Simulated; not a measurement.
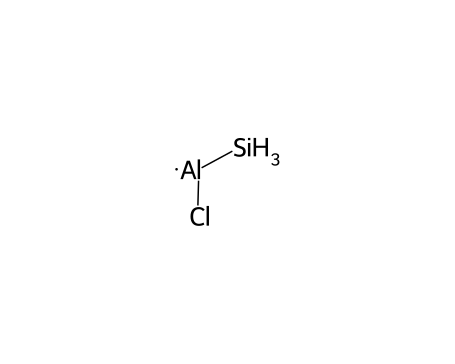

(Drawn from a calculation with the program.)

Skeletal drawing of a molecule. Charge 0, doublet.

**Give its SMILES.**

[SiH3][Al][Cl]

**Give the formula, hydrogens included.**

AlClH3Si.

Run time: the PBE0-D4/def2-TZVP relaxation behind this (6 atoms in its input) took 30 s of wall time on 2 threads of Arm Neoverse V1. The host was shared with other jobs. The program was a development build.
